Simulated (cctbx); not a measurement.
# Bonding in the diffraction of PbO₂

PbO₂, tetragonal, space group P4₂/mnm (No. 136), a = 5.054 Å and c = 3.441 Å. Static structure factors of the conventional cell, from a density by PBE in GPAW (a 550 eV cutoff and 4 × 4 × 6 k-points), are set against those of free spherical atoms at the same places. The geometry is the one relaxed with PBE.

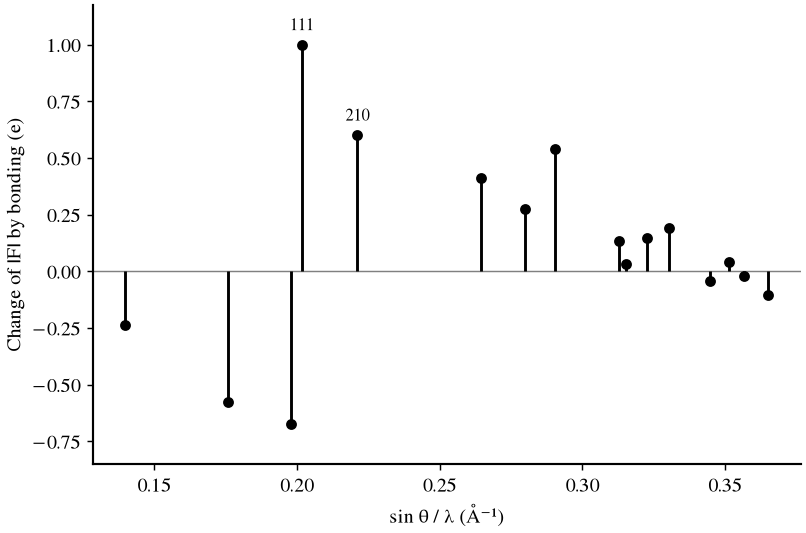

Among the reflections shown the largest change is on 111: |F| goes from 19.41 to 20.41 e, a change of +5.1 %.

```
reflection  d (Å)  free atoms (e)  crystal (e)  change (e)
       110  3.574          152.17       151.93      −0.236
       101  2.844          134.42       133.84      −0.578
       200  2.527          122.58       121.90      −0.676
       111  2.479           19.41        20.41       0.998
       210  2.260           13.03        13.62       0.599
       211  1.889          133.59       134.00       0.413
       220  1.787          136.11       136.38       0.274
       002  1.720          141.59       142.14       0.541
```

Unless a measurement is named, the values are calculated.

Wall times in the study that this comes from, which may hold more runs than are used here (PbO2), on shared hosts:

| program | run | level | atoms | k-mesh | cutoff | hardware | wall time |
| --- | --- | --- | --- | --- | --- | --- | --- |
| GPAW | SCF and density | PBE | 6 | 6×4×4 | 550 eV | 4 MPI ranks of Arm Neoverse V2 | 13 s |
| cctbx | structure factors | – | – | – | – | 1 thread of Arm Neoverse V2 | 0.23 s |

Each time is that of one step. Some steps read the files of earlier runs, which need not all be listed here.
